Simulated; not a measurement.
# Single-point calculation, with input and output: C2H8BN

C2H8BN, set up with RKS B2PLYP/6-311G**.

The geometry comes from this level: PBE0-D4/def2-SVP.

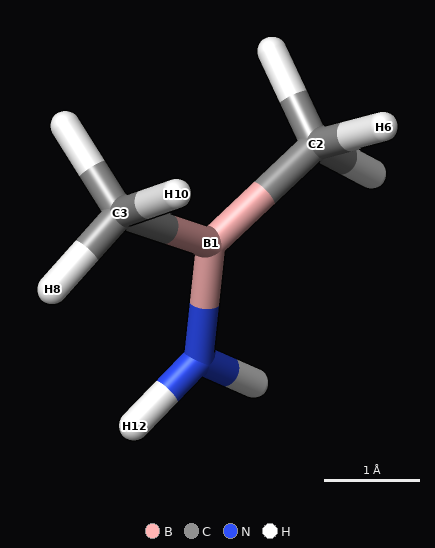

The structure (stick view, seen at a tilt; atoms are numbered from 1 in the order of the input). Bond lengths as drawn: B–C 1.58 Å, B–N 1.40 Å, C–H 1.10 Å and H–N 1.01 Å.

The input
```yaml
crystal:
  periodic: [false, false, false]
  atoms:
    - {symbol: B, position_ang: [-0.098473, -0.169111, 0.000962]}
    - {symbol: C, position_ang: [1.485248, -0.179933, 0.007194]}
    - {symbol: C, position_ang: [-0.891223, 1.201656, -0.024447]}
    - {symbol: N, position_ang: [-0.802138, -1.379189, 0.021692]}
    - {symbol: H, position_ang: [1.932458, -1.186989, -0.006384]}
    - {symbol: H, position_ang: [1.866529, 0.345234, 0.900635]}
    - {symbol: H, position_ang: [1.881073, 0.378083, -0.859069]}
    - {symbol: H, position_ang: [-1.987623, 1.092552, -0.006937]}
    - {symbol: H, position_ang: [-0.624285, 1.781278, -0.925553]}
    - {symbol: H, position_ang: [-0.600227, 1.832419, 0.833688]}
    - {symbol: H, position_ang: [-0.348943, -2.283588, 0.033561]}
    - {symbol: H, position_ang: [-1.812395, -1.432411, 0.024656]}
basis:
  gaussian: {orbitals: "6-311G**"}
hamiltonian: {xc: {name: B2PLYP}}
scf: {omitted_lower_state_checks: [starts]}
output: {forces: true}
```

Launched with:
```bash
dft run in.yaml --threads 2 --pin off --events-out ev --progress --plain --max-ram 4352MiB
```

Output
```
Error: [file] can't be read: No such file or directory (os error 2)
```

Outcome

| quantity | value |
| --- | --- |
| outcome | refused by the program |
| hardware | 2 threads of Arm Neoverse V2, 23 GiB of memory available, shared host |

The input was spoiled on purpose: basis. The program refused the input: “[file] can't be read: No such file or directory (os error 2)”

Run time: the run behind this (12 atoms in its input) lasted 0.05 s of wall time on 2 threads of Arm Neoverse V2. The machine was shared, and the program was a development build.
